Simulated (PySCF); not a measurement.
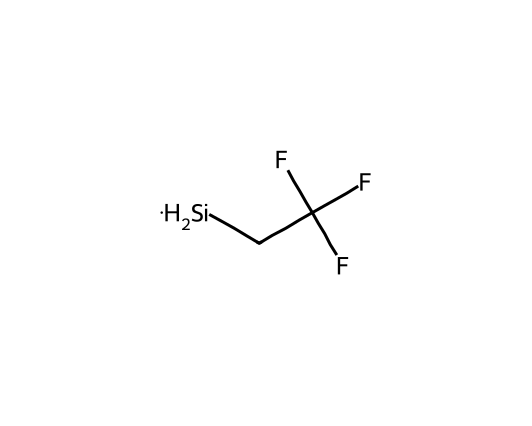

Charge 0, doublet. The computed structure is the end point of a GFN2-xTB optimisation. No frequency run is at hand to confirm it as a minimum. Method: UKS B3LYP, pcH-1 on C F H Si, non-relativistic (PySCF 2.14.0).

Computed properties:

The species is C2H4F3Si (`FC(F)(F)C[SiH2]`).
- ⟨S²⟩ of the determinant: 0.752
- isotropic g value: 2.00361

The geometry is semi-empirical. Around Si such bond lengths and angles can be off by a tenth of an ångström or more and by several degrees, and values that hang on the shape move with them.

Timing: the PySCF run behind this (10 atoms in its input) took 33 s (wall time) on one thread of Arm Neoverse V2, with a peak memory of 0.69 GiB. The host was shared with other jobs.
